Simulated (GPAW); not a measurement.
**Screening of a field by 1T-SbSI monolayer**

Wanted: the out-of-plane polarisability of 1T-SbSI monolayer.

Program: GPAW 26.7.0. Level of theory: GPAW, PAW setups; layer in a repeated cell with vacuum, relaxation of atoms and in-plane cell, in the first sound run; inputs show where later runs differ. Results are calculated unless marked as measured.

### 1. The starting structure

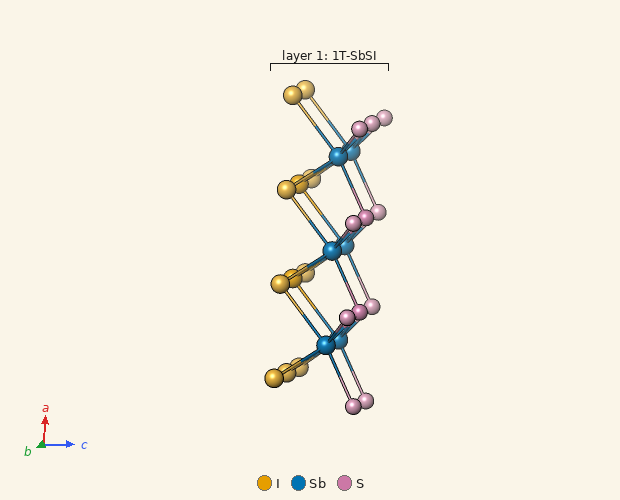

The cell as given, from the side, with the c axis across the page (iodine orange, antimony blue, sulfur pink). 2×1×1 cells are drawn. Some periodic images of atoms are drawn too.

The cell holds 3 atoms: 1 I, 1 Sb and 1 S. Its edges and angles: a = 4.137 Å, b = 4.137 Å, c = 16.872 Å, α = 90.0°, β = 90.0°, γ = 120.0°. Vacuum lies along c.

### 2. Relaxation

Forces are removed first; all later runs use this geometry.

The input, run.py:

```python
import json
import numpy as np
from ase import Atoms
from ase.filters import FrechetCellFilter
from ase.optimize import BFGS
from gpaw import GPAW, PW

slab = Atoms(
    ['I', 'Sb', 'S'],
    positions=[
        [2.06850, 1.19425, 7.00000],
        [0.00000, 0.00000, 8.79610],
        [-0.00000, 2.38850, 9.87193]],
    cell=[[4.137, 0.0, 0.0], [-2.0685, 3.58275, 0.0], [0.0, 0.0, 16.8719]],
    pbc=[True, True, True])

slab.calc = GPAW(mode=PW(600), xc='PBE', kpts={'size': (9, 9, 1), 'gamma': True},
                 occupations={'name': 'fermi-dirac', 'width': 0.05}, nbands='160%',
                 convergence={'density': 1e-05}, maxiter=200,
                 symmetry={'tolerance': 1e-3}, txt='slab.txt')
result = {}
# The in-plane cell is free; stress needs a cell that repeats along all three vectors
path = []
opt = BFGS(FrechetCellFilter(slab, mask=[1, 1, 0, 0, 0, 1]), maxstep=0.2)
opt.attach(lambda: path.append((slab.get_potential_energy(), slab.positions.tolist(), slab.get_forces().tolist())))
result['relaxed'] = bool(opt.run(fmax=0.02, steps=45))
result['path'] = path
result['cell'] = slab.cell.tolist()
print('in-plane lattice', slab.cell.cellpar().round(4)[[0, 1, 5]])
energy = slab.get_potential_energy()
fermi = slab.calc.get_fermi_level()
v = slab.calc.get_electrostatic_potential().mean((0, 1)) - fermi
n = slab.calc.get_pseudo_density().mean((0, 1))
L = slab.cell[2, 2]
z = np.arange(len(v)) * L / len(v)
low, high = slab.positions[:, 2].min(), slab.positions[:, 2].max()
below, above = np.interp([low - 4.8, high + 4.8], z, v)
slopes = [np.interp(x, z, np.gradient(v, z)) for x in (low - 4.8, high + 4.8)]
eps = np.array([[slab.calc.get_eigenvalues(k, s) for k in range(len(slab.calc.get_ibz_k_points()))]
                for s in range(slab.calc.get_number_of_spins())]) - fermi
top, bottom = eps[eps < 0].max(), eps[eps > 0].min()
dipole = slab.get_dipole_moment()[2]
print(f'energy {energy:.4f} eV, Fermi level {fermi:.4f} eV, dipole {dipole:.5f} e A')
print(f'potential 4.8 A off the faces, from the Fermi level: lower {below:.4f} eV, upper {above:.4f} eV')
print(f'slope of the potential there: lower {slopes[0]:.5f}, upper {slopes[1]:.5f} eV/A')
print(f'nearest levels on the mesh: {top:.4f} and {bottom:.4f} eV')
print('magnetic moment', round(slab.get_magnetic_moment(), 3))
result.update(energy=energy, fermi=fermi, dipole=dipole, below=below, above=above, slopes=slopes, edges=[top, bottom],
              z=z.tolist(), v=v.tolist(), n=n.tolist(), positions=slab.positions.tolist(),
              forces=slab.get_forces(apply_constraint=False).tolist(), moments=slab.get_magnetic_moments().tolist())
json.dump(result, open('result.json', 'w'))
```

Command:

```console
$ OMP_NUM_THREADS=1 OPENBLAS_NUM_THREADS=1 python run.py
```

Output:

```text
Step          Energy          fmax
BFGS:    0      -10.391527        1.898100
BFGS:    1      -10.488135        1.575034
BFGS:    2      -10.703361        0.474446
BFGS:    3      -10.718402        0.351218
BFGS:    4      -10.729372        0.410243
BFGS:    5      -10.748232        0.467309
BFGS:    6      -10.773235        0.423259
BFGS:    7      -10.792328        0.254258
BFGS:    8      -10.800580        0.119544
BFGS:    9      -10.801567        0.084701
BFGS:   10      -10.801750        0.059712
BFGS:   11      -10.801920        0.013294
in-plane lattice [  4.0838   4.0838 120.    ]
energy -10.8019 eV, Fermi level -1.2626 eV, dipole -0.04818 e A
potential 4.8 A off the faces, from the Fermi level: lower 5.0186 eV, upper 5.1556 eV
slope of the potential there: lower -0.03593, upper -0.03575 eV/A
nearest levels on the mesh: -0.8337 and 0.7397 eV
magnetic moment 0.0
```

It took 5.8 min on 1 thread of Intel Xeon Platinum 8375C at 2.90GHz (Ice Lake), shared host; peak memory 0.39 GiB.

Numbers from this step:

```
dipole along the normal                    : -0.04818 e·Å
levels nearest the Fermi level on the mesh : -0.8337, 0.7397 eV from the Fermi level
```

Table of electrostatic potential energy of an electron (without an applied field's), less the Fermi level, planar mean by z:

```tsv
z (Å)	electrostatic potential energy of an electron (without an applied field's), less the Fermi level, planar mean (eV)
0	5.09
1	5.05
2	5.01
3	4.98
4	4.93
5	4.57
6	-1.54
7	-10.8
8	-1.63
9	-13.5
10	-10.5
11	2.96
12	5.15
13	5.22
14	5.19
15	5.15
16	5.12
```

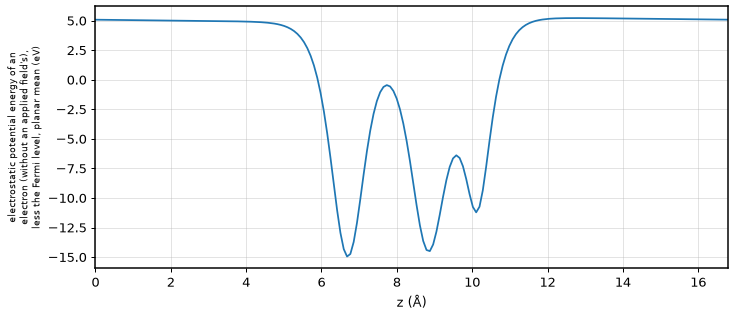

Electrostatic potential energy of an electron (without an applied field's), less the Fermi level, planar mean against z.

The pseudo valence density, planar mean oscillates, so the rows of the table below give means over windows of 1 Å about each position, cut where the curve ends. Its maxima inside the range that stand out by 2 % of the span (Å: e/Å³): 6.2: 0.263, 7.2: 0.288, 8.8: 1.10. Its minima: 6.7: 0.128, 7.9: 0.193.

Table of pseudo valence density, planar mean by z; means over each step:

```tsv
z (Å)	pseudo valence density, planar mean (e/Å³)
3	6.0e-5
4	0.00126
5	0.0250
6	0.190
7	0.216
8	0.282
9	0.775
10	0.314
11	0.127
12	0.00864
13	4.0e-4
14	2.0e-5
```

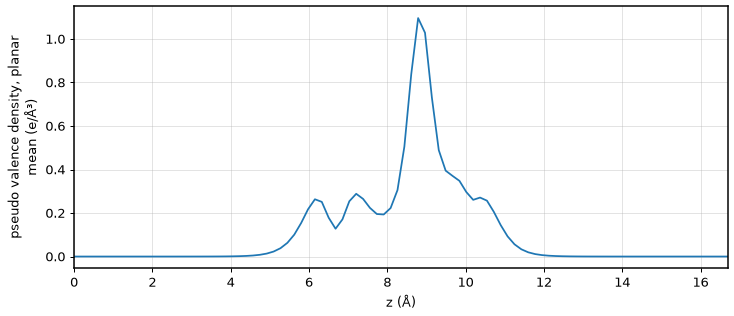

Pseudo valence density, planar mean against z.

The relaxation lowered the energy of the cell by 0.410 eV (energies extrapolated to zero smearing; the optimiser's log prints free energies). The largest force left on a free atom is 0.013 eV/Å.

### 3. Plane waves, PBE

With the geometry fixed, the planar mean of the potential gives the vacuum level on each side.

This step: GPAW, PAW setups; slab in vacuum (GPAW 26.7.0).

The cell differs from the one that the last finished run ended in (c 16.872 → 17.446 Å).

run.py: that of step 2 with these lines changed.

```diff
@@ -3,4 +3,2 @@
 from ase import Atoms
-from ase.filters import FrechetCellFilter
-from ase.optimize import BFGS
 from gpaw import GPAW, PW
@@ -10,21 +8,14 @@
     positions=[
-        [2.06850, 1.19425, 7.00000],
-        [0.00000, 0.00000, 8.79610],
-        [-0.00000, 2.38850, 9.87193]],
-    cell=[[4.137, 0.0, 0.0], [-2.0685, 3.58275, 0.0], [0.0, 0.0, 16.8719]],
-    pbc=[True, True, True])
+        [2.04192, 1.17891, 7.00000],
+        [0.00000, 0.00000, 9.13938],
+        [0.00000, 2.35781, 10.44610]],
+    cell=[[4.08384, -0.0, 0.0], [-2.04192, 3.53672, 0.0], [0.0, 0.0, 17.4461]],
+    pbc=[True, True, False])
 
-slab.calc = GPAW(mode=PW(600), xc='PBE', kpts={'size': (9, 9, 1), 'gamma': True},
+slab.calc = GPAW(mode=PW(400), xc='PBE', kpts={'size': (9, 9, 1), 'gamma': True},
                  occupations={'name': 'fermi-dirac', 'width': 0.05}, nbands='160%',
                  convergence={'density': 1e-05}, maxiter=200,
+                 poissonsolver={'dipolelayer': 'xy'},
                  symmetry={'tolerance': 1e-3}, txt='slab.txt')
 result = {}
-# The in-plane cell is free; stress needs a cell that repeats along all three vectors
-path = []
-opt = BFGS(FrechetCellFilter(slab, mask=[1, 1, 0, 0, 0, 1]), maxstep=0.2)
-opt.attach(lambda: path.append((slab.get_potential_energy(), slab.positions.tolist(), slab.get_forces().tolist())))
-result['relaxed'] = bool(opt.run(fmax=0.02, steps=45))
-result['path'] = path
-result['cell'] = slab.cell.tolist()
-print('in-plane lattice', slab.cell.cellpar().round(4)[[0, 1, 5]])
 energy = slab.get_potential_energy()
```

Output:

```text
energy -10.6632 eV, Fermi level -1.3911 eV, dipole -0.03275 e A
potential 4.8 A off the faces, from the Fermi level: lower 4.8869 eV, upper 5.2969 eV
slope of the potential there: lower -0.00015, upper 0.00008 eV/A
nearest levels on the mesh: -0.8333 and 0.7386 eV
magnetic moment 0.0
```

Wall time 15 s (1 thread); peak memory 0.21 GiB.

This step gave:

```yaml
dipole_along_the_normal: -0.03275 e·Å
levels_nearest_the_fermi_level_on_the_mesh: -0.8333, 0.7386 eV from the Fermi level
upper_work_function: 5.297 eV
lower_work_function: 4.887 eV
upper_ionisation_energy: 6.130 eV
```

Electrostatic potential energy of an electron (without an applied field's), less the Fermi level, planar mean against z:

```tsv
z (Å)	electrostatic potential energy of an electron (without an applied field's), less the Fermi level, planar mean (eV)
0	5.09
2	4.89
4	4.88
6	2.14
8	-0.526
10	-6.83
12	5.02
14	5.30
16	5.30
```

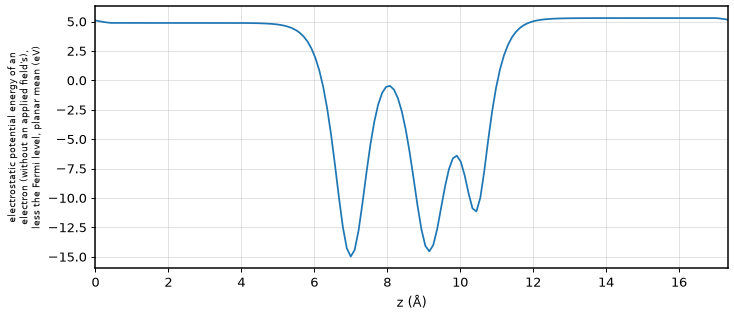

Electrostatic potential energy of an electron (without an applied field's), less the Fermi level, planar mean, plotted against z.

The pseudo valence density, planar mean oscillates, so the rows of the table below give means over windows of 1 Å about each position, cut where the curve ends. Its maxima inside the range that stand out by 2 % of the span (Å: e/Å³): 6.5: 0.264, 7.5: 0.288, 9.0: 1.05. Its minima: 6.9: 0.145, 8.2: 0.192.

Pseudo valence density, planar mean against z; means over each step:

```tsv
z (Å)	pseudo valence density, planar mean (e/Å³)
3	2.6e-5
4	5.1e-4
5	0.0106
6	0.134
7	0.207
8	0.233
9	0.749
10	0.387
11	0.194
12	0.0224
13	9.9e-4
14	5.1e-5
```

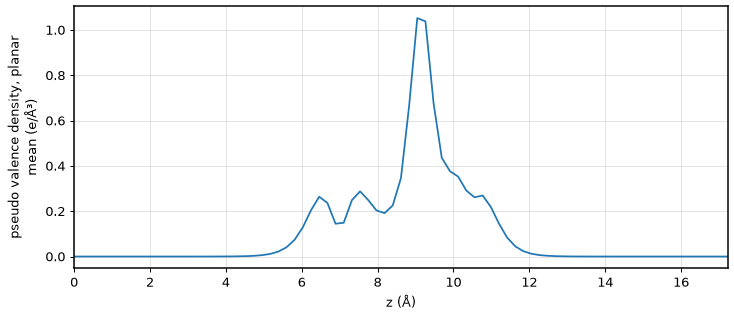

Pseudo valence density, planar mean, plotted against z.

The layer is gapped, so the Fermi level lies somewhere inside the gap, set by smearing and numerics, and these work functions are no property of the material; the band edges below the vacuum level are. The potential is flat to 1.5e-4 eV/Å where it is read, so the vacuum is wide enough.

### 4. In a field

A uniform field along the normal polarises the slab; the atoms stay fixed, so this is the electronic response alone.

run.py: that of step 3 with these lines changed.

```diff
@@ -4,2 +4,3 @@
 from gpaw import GPAW, PW
+from gpaw.external import ConstantElectricField
 
@@ -18,2 +19,3 @@
                  poissonsolver={'dipolelayer': 'xy'},
+                 external=ConstantElectricField(-0.2, [0, 0, 1]),
                  symmetry={'tolerance': 1e-3}, txt='slab.txt')
```

Output:

```text
energy -10.6785 eV, Fermi level -1.3762 eV, dipole -0.11983 e A
potential 4.8 A off the faces, from the Fermi level: lower 4.3189 eV, upper 5.8203 eV
slope of the potential there: lower -0.00013, upper 0.00013 eV/A
nearest levels on the mesh: -0.8407 and 0.7472 eV
magnetic moment 0.0
```

Run time: 40 s. Hardware: 1 thread; peak memory 0.31 GiB.

Numbers from this step:

```
dipole along the normal                                         : -0.1198 e·Å
levels nearest the Fermi level on the mesh                      : -0.8407, 0.7472 eV from the Fermi level
potential below the slab, the applied field's own ramp left out : 4.319 eV from the Fermi level
potential above the slab, the applied field's own ramp left out : 5.820 eV from the Fermi level
```

Electrostatic potential energy of an electron (without an applied field's), less the Fermi level, planar mean against z:

```tsv
z (Å)	electrostatic potential energy of an electron (without an applied field's), less the Fermi level, planar mean (eV)
0	5.07
1	4.32
2	4.32
3	4.32
4	4.31
5	4.19
6	1.65
7	-15.3
8	-0.662
9	-13.4
10	-6.58
11	0.0168
12	5.52
13	5.80
14	5.82
15	5.82
16	5.82
17	5.82
```

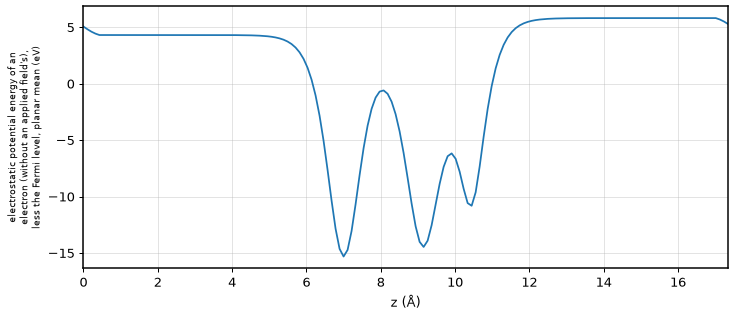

Electrostatic potential energy of an electron (without an applied field's), less the Fermi level, planar mean, plotted against z.

The dipole is now -0.120 e Å, against -0.033 in the run without a field.

### 5. In a field

run.py: that of step 4 with these lines changed.

```diff
@@ -19,3 +19,3 @@
                  poissonsolver={'dipolelayer': 'xy'},
-                 external=ConstantElectricField(-0.2, [0, 0, 1]),
+                 external=ConstantElectricField(-0.1, [0, 0, 1]),
                  symmetry={'tolerance': 1e-3}, txt='slab.txt')
```

Output:

```text
energy -10.6687 eV, Fermi level -1.3833 eV, dipole -0.07627 e A
potential 4.8 A off the faces, from the Fermi level: lower 4.6024 eV, upper 5.5581 eV
slope of the potential there: lower -0.00015, upper 0.00011 eV/A
nearest levels on the mesh: -0.8370 and 0.7430 eV
magnetic moment 0.0
```

The job ended after 40 s (1 thread; peak memory 0.3 GiB).

This step gave:

* dipole along the normal: -0.07627 e·Å
* levels nearest the Fermi level on the mesh: -0.8370, 0.7430 eV from the Fermi level
* potential below the slab, the applied field's own ramp left out: 4.602 eV from the Fermi level
* potential above the slab, the applied field's own ramp left out: 5.558 eV from the Fermi level

Table of electrostatic potential energy of an electron (without an applied field's), less the Fermi level, planar mean by z:

```tsv
z (Å)	electrostatic potential energy of an electron (without an applied field's), less the Fermi level, planar mean (eV)
0	5.08
1	4.60
2	4.60
3	4.60
4	4.60
5	4.47
6	1.89
7	-15.1
8	-0.594
9	-13.4
10	-6.70
11	-0.193
12	5.27
13	5.54
14	5.56
15	5.56
16	5.56
17	5.56
```

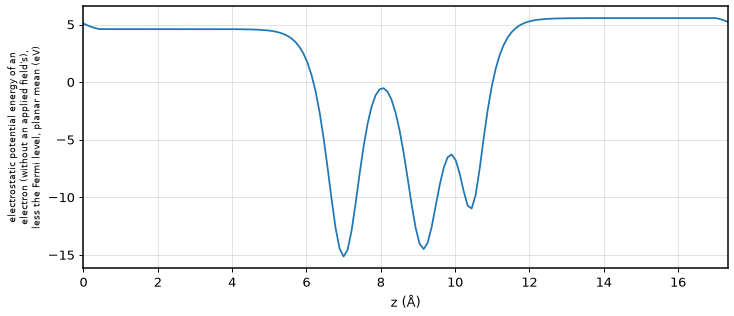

Electrostatic potential energy of an electron (without an applied field's), less the Fermi level, planar mean, plotted against z.

The dipole is now -0.0763 e Å, against -0.033 in the run without a field.

### 6. In a field

run.py: that of step 5 with these lines changed.

```diff
@@ -19,3 +19,3 @@
                  poissonsolver={'dipolelayer': 'xy'},
-                 external=ConstantElectricField(-0.1, [0, 0, 1]),
+                 external=ConstantElectricField(-0.05, [0, 0, 1]),
                  symmetry={'tolerance': 1e-3}, txt='slab.txt')
```

Output:

```text
energy -10.6654 eV, Fermi level -1.3872 eV, dipole -0.05449 e A
potential 4.8 A off the faces, from the Fermi level: lower 4.7446 eV, upper 5.4274 eV
slope of the potential there: lower -0.00015, upper 0.00010 eV/A
nearest levels on the mesh: -0.8351 and 0.7408 eV
magnetic moment 0.0
```

Elapsed: 44 s, on 1 thread; peak memory 0.3 GiB.

Electrostatic potential energy of an electron (without an applied field's), less the Fermi level, planar mean against z:

```tsv
z (Å)	electrostatic potential energy of an electron (without an applied field's), less the Fermi level, planar mean (eV)
0	5.09
1	4.74
2	4.74
3	4.74
4	4.74
5	4.61
6	2.02
7	-15.1
8	-0.560
9	-13.5
10	-6.76
11	-0.298
12	5.14
13	5.41
14	5.43
15	5.43
16	5.43
17	5.43
```

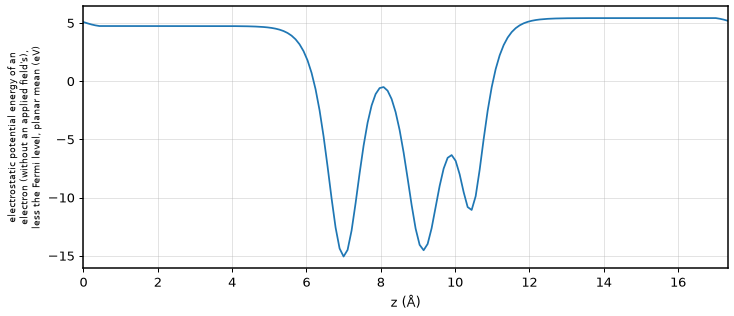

Electrostatic potential energy of an electron (without an applied field's), less the Fermi level, planar mean against z.

### 7. Field on

run.py: that of step 6 with these lines changed.

```diff
@@ -19,3 +19,3 @@
                  poissonsolver={'dipolelayer': 'xy'},
-                 external=ConstantElectricField(-0.05, [0, 0, 1]),
+                 external=ConstantElectricField(0.05, [0, 0, 1]),
                  symmetry={'tolerance': 1e-3}, txt='slab.txt')
```

Output:

```text
energy -10.6621 eV, Fermi level -1.3957 eV, dipole -0.01093 e A
potential 4.8 A off the faces, from the Fermi level: lower 5.0302 eV, upper 5.1673 eV
slope of the potential there: lower -0.00017, upper 0.00009 eV/A
nearest levels on the mesh: -0.8311 and 0.7367 eV
magnetic moment 0.0
```

Run time: 40 s. Hardware: 1 thread; peak memory 0.3 GiB.

Table of electrostatic potential energy of an electron (without an applied field's), less the Fermi level, planar mean by z:

```tsv
z (Å)	electrostatic potential energy of an electron (without an applied field's), less the Fermi level, planar mean (eV)
0	5.10
1	5.03
2	5.03
3	5.03
4	5.02
5	4.89
6	2.26
7	-14.9
8	-0.492
9	-13.5
10	-6.89
11	-0.507
12	4.89
13	5.15
14	5.17
15	5.17
16	5.17
17	5.17
```

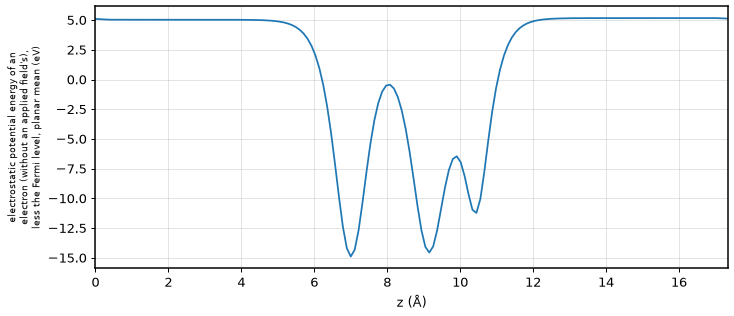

Electrostatic potential energy of an electron (without an applied field's), less the Fermi level, planar mean, plotted against z.

### 8. Field on

run.py: that of step 7 with these lines changed.

```diff
@@ -19,3 +19,3 @@
                  poissonsolver={'dipolelayer': 'xy'},
-                 external=ConstantElectricField(0.05, [0, 0, 1]),
+                 external=ConstantElectricField(0.1, [0, 0, 1]),
                  symmetry={'tolerance': 1e-3}, txt='slab.txt')
```

Output:

```text
energy -10.6621 eV, Fermi level -1.4000 eV, dipole 0.01084 e A
potential 4.8 A off the faces, from the Fermi level: lower 5.1732 eV, upper 5.0375 eV
slope of the potential there: lower -0.00018, upper 0.00009 eV/A
nearest levels on the mesh: -0.8293 and 0.7342 eV
magnetic moment 0.0
```

Elapsed: 39 s, on 1 thread; peak memory 0.3 GiB.

Table of electrostatic potential energy of an electron (without an applied field's), less the Fermi level, planar mean by z:

```tsv
z (Å)	electrostatic potential energy of an electron (without an applied field's), less the Fermi level, planar mean (eV)
0	5.11
1	5.17
2	5.17
3	5.17
4	5.17
5	5.03
6	2.39
7	-14.8
8	-0.458
9	-13.5
10	-6.95
11	-0.612
12	4.77
13	5.02
14	5.04
15	5.04
16	5.04
17	5.04
```

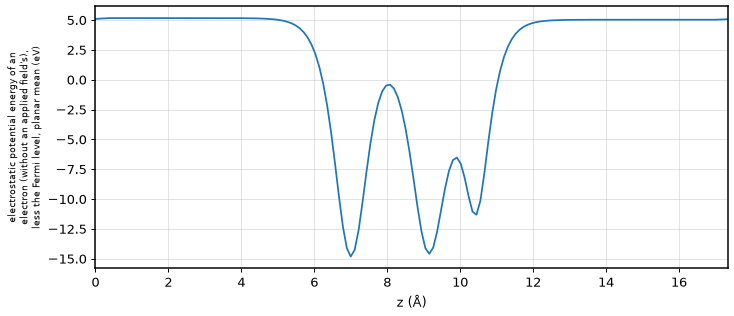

Electrostatic potential energy of an electron (without an applied field's), less the Fermi level, planar mean, plotted against z.

The dipole is now 0.0108 e Å, against -0.033 in the run without a field.

### 9. In a field

run.py: that of step 8 with these lines changed.

```diff
@@ -19,3 +19,3 @@
                  poissonsolver={'dipolelayer': 'xy'},
-                 external=ConstantElectricField(0.1, [0, 0, 1]),
+                 external=ConstantElectricField(0.2, [0, 0, 1]),
                  symmetry={'tolerance': 1e-3}, txt='slab.txt')
```

Output:

```text
energy -10.6654 eV, Fermi level -1.4100 eV, dipole 0.05441 e A
potential 4.8 A off the faces, from the Fermi level: lower 5.4610 eV, upper 4.7795 eV
slope of the potential there: lower -0.00021, upper 0.00008 eV/A
nearest levels on the mesh: -0.8249 and 0.7300 eV
magnetic moment 0.0
```

The job ended after 38 s (1 thread; peak memory 0.3 GiB).

The dipole is now 0.0544 e Å, against -0.033 in the run without a field.

(Continued in part 2 of 2.)

[Logs are printed without paths, hosts, clocks, repeated set-up lines and the standing remarks that a program may print on its own settings, such as how far it seeks lower states.]

[Hosts, paths, dates, database ids (printed as entryN), source tags and the programs' standing remarks are cut or masked in the printed files.]
